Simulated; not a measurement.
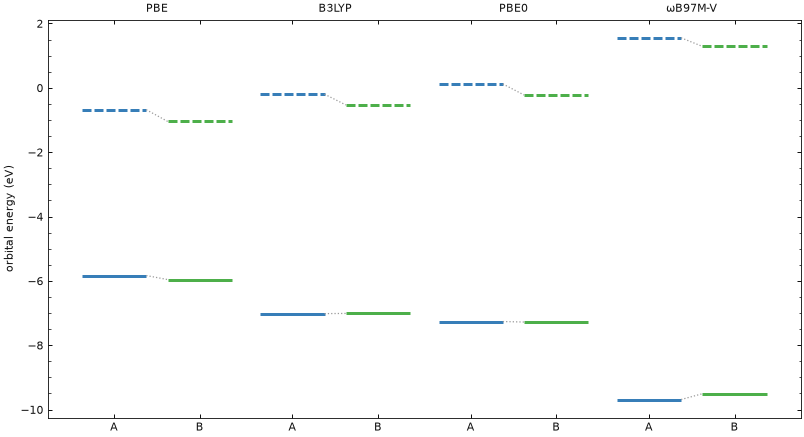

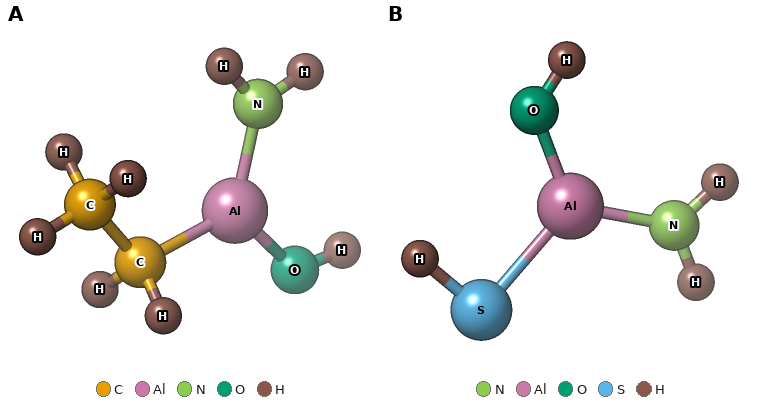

One change: A, C₂H₈AlNO (SMILES C[CH2][Al]([NH2])[OH]), becomes B, AlNH₄SO (SMILES [NH2][Al]([OH])[SH]). C₂H₅ on Al is replaced by SH. HOMO (solid) and LUMO (dashed) computed in def2-TZVPP at PBE0-D4/def2-TZVP geometries, both minima by their frequencies, gas phase. Empty levels above zero depend strongly on the basis.

What does the change do to HOMO and LUMO?

PBE: the HOMO falls by 0.13 eV, the LUMO falls by 0.37 eV, and the separation goes from 5.15 to 4.91 eV. B3LYP: the HOMO hardly moves, the LUMO falls by 0.34 eV, and the separation goes from 6.82 to 6.48 eV. PBE0: the HOMO falls by 0.02 eV, the LUMO falls by 0.35 eV, and the separation goes from 7.38 to 7.05 eV. ωB97M-V: the HOMO rises by 0.18 eV, the LUMO falls by 0.27 eV, and the separation goes from 11.24 to 10.79 eV.

Do the functionals agree on the effect?

Not on every direction; the HOMO shift lies between −0.13 and 0.18 eV and the LUMO shift between −0.37 and −0.27 eV, while the separations themselves differ by up to 6.1 eV between functionals.

Known limits of this run: one conformer of each flexible molecule.
